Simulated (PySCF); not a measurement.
**C₅H₄F₂ (SMILES C=C(F)C#CCF): density, localisation and related maps**

The calculation's input:

```
{"job": {"kind": "nmr", "xc": "PBE0", "basis": "pcSseg-1", "pop": false}, "charge": 0, "multiplicity": 1}
C     -2.334000    -0.523700    -0.102800
C     -1.533900     0.503800     0.053000
F     -2.067100     1.799000    -0.251800
C     -0.136100     0.323100     0.115800
C      1.060000     0.158400     0.217100
C      2.518600    -0.044600     0.064600
F      2.680000    -1.417000     0.221900
H     -1.867500    -1.474200    -0.012500
H     -3.285200    -0.182000    -0.296800
H      3.034800     0.226700    -0.818500
H      3.080300     0.444000     0.836300
```

Command:

```sh
OMP_NUM_THREADS=1 python probes_run.py task.json out
```

Geometry: GFN2-xTB, MD frame at 250 fs, 400 K.

Level of theory: PBE0/pcSseg-1, SCF density, gas phase, non-relativistic in PySCF.

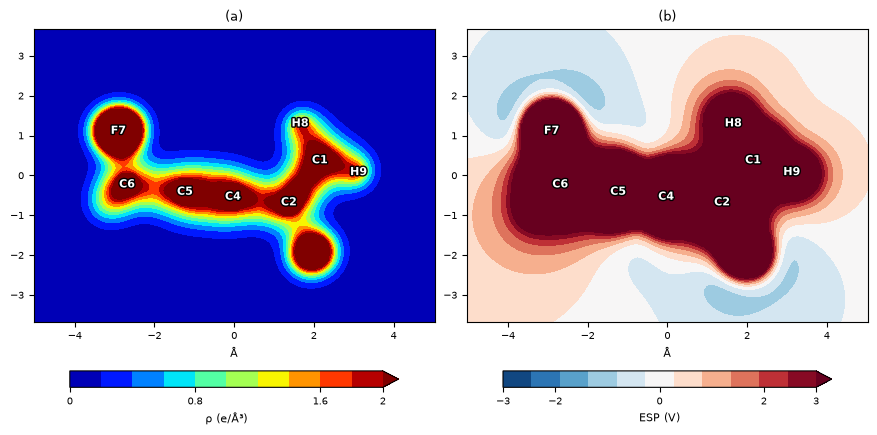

Figure 1. (a) electron density; (b) electrostatic potential on the plane of atoms C1, C2 and C4.

What does the map show?

Answer.
- Atoms in the plane: C, F and H.
- C–C (1.21 Å): ρ is about 2.7 e/Å³ halfway.
- C–F (1.39 Å): ρ is about 2 e/Å³ halfway, with its minimum of 1.6 e/Å³ about 0.5 Å from C.
- C–H (1.03 Å): the density is about 2.2 e/Å³ at the midpoint.
- C–C (1.31 Å): ρ at the midpoint is about 2.4 e/Å³.
- In this plane, outside the dense part of the molecule, the potential is most negative (−1.0 V) near F7.

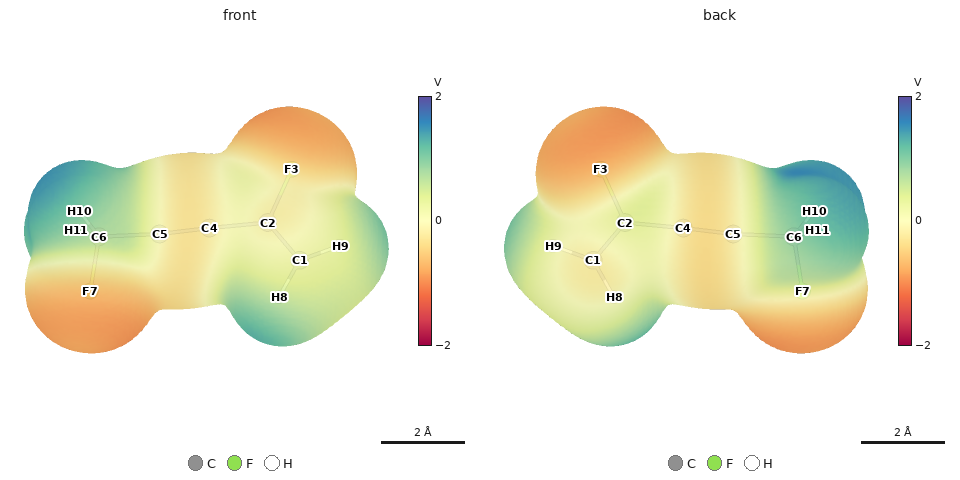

Figure 2. The molecular electrostatic potential painted on the density surface at 0.002 e/bohr³, seen from the front and from behind; red is negative and blue positive.

Which sites attract a positive test charge, and which a negative one?

Answer. A positive charge is drawn to the negative regions and a negative charge to the positive ones. The most negative region (about −0.9 V) lies over F3 and F7, the most positive (about +1.5 V) over C6 and H10.

The PBE0/pcSseg-1 NMR shielding run behind this (11 atoms in its input) needed 39 s of wall time on one thread (processor not recorded).
